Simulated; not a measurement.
# States layer by layer in 1T-PbCl₂ bilayer

The density of states of 1T-PbCl₂ bilayer, projected onto the atoms of each layer (LDA, 24 × 24 k-points in the plane). Symbols along the top name the layers, the dashed line is the valence edge. The brightest or darkest 1 % of values share one colour.

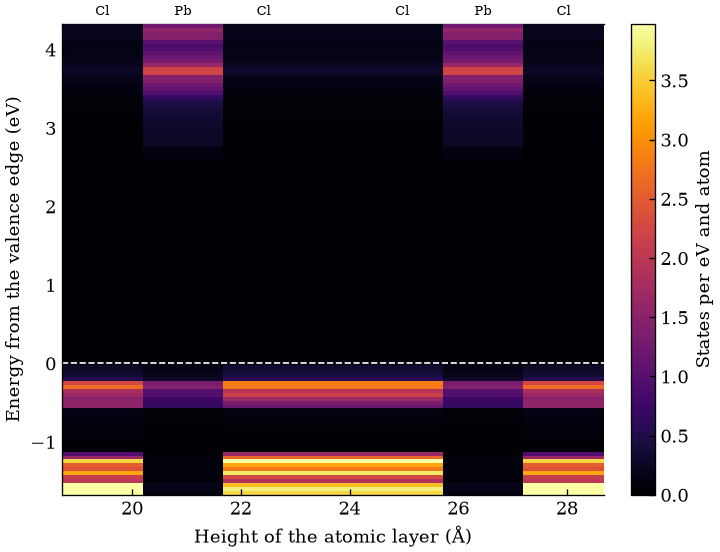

On this mesh of k-points the gap is 2.58 eV, and no layer has states in it. In the top 1 eV of the valence band the Cl layers at 22.4 and 25.0 Å have the most states per atom (0.81 per eV), in the lowest 1 eV of the conduction band the Pb layers at 20.9 and 26.5 Å (0.41). Spin–orbit coupling is left out. The sheet is a model: the run doesn't tell whether it can be made.

Unless a measurement is named, the values are calculated.

The run (SCF, bands and DOS, LDA, PbCl2, 6 atoms, k-mesh 24×24×1, cutoff 420 eV) took 66 s on 4 threads of Arm Neoverse V2, shared host.
